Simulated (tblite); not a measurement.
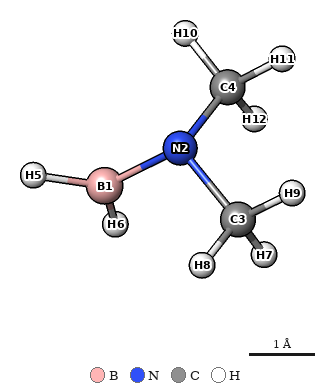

Starting structure of C$_{2}$H$_{8}$BN. The picture is a ball-and-stick view, seen at a tilt.

All numbers below come from GFN2-xTB geometry optimisation, gas phase (tblite).

```xyz
12

B    -0.8536    1.0522    0.7348
N    -0.1040    0.3629   -0.4097
C     1.3299    0.2356   -0.0374
C    -0.6751   -0.9651   -0.6465
H    -1.4210    2.0734    0.5361
H    -0.9020    0.5784    1.8153
H     1.4632   -0.3691    0.8762
H     1.7714    1.2514    0.1220
H     1.8885   -0.2390   -0.8721
H    -1.7478   -0.8857   -0.9281
H    -0.1490   -1.4703   -1.4824
H    -0.5994   -1.6255    0.2657
```

Where does the relaxation end?

After 149 geometry steps the energy has fallen by 1.483 eV. The largest move after the best rigid fit is that of H6, 1.74 Å. By element the largest moves are H 1.74 Å, N 0.53 Å, C 0.25 Å, B 0.18 Å. Among the contacts that change: B1–N2 1.532 → 1.377 Å, N2–C3 1.487 → 1.445 Å, C4–H12 1.129 → 1.095 Å, C3–H8 1.119 → 1.086 Å. Among the angles between lasting bonds that change: B1–N2–C3 108.9° → 124.3°, B1–N2–C4 109.7° → 124.3°, H5–B1–H6 118.7° → 121.4°. The run took 0.67 s on 1 thread of Intel(R) Xeon(R) Processor @ 2.70GHz, with other jobs on the host.

Final geometry:

```xyz
12

B    -0.8509    1.1915    0.6141
N    -0.1131    0.1583    0.0799
C     1.3278    0.0698    0.1434
C    -0.6827   -0.9734   -0.6151
H    -2.0182    1.1756    0.5118
H    -0.2972    2.0678    1.1606
H     1.6345   -0.8419    0.6673
H     1.7301    0.9294    0.6718
H     1.7575    0.0401   -0.8638
H    -1.7647   -0.8827   -0.6475
H    -0.3018   -1.0271   -1.6407
H    -0.4204   -1.9082   -0.1078
```

After the run, drawn alike:

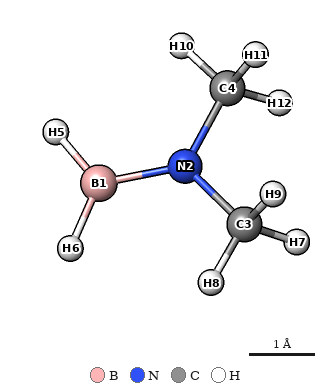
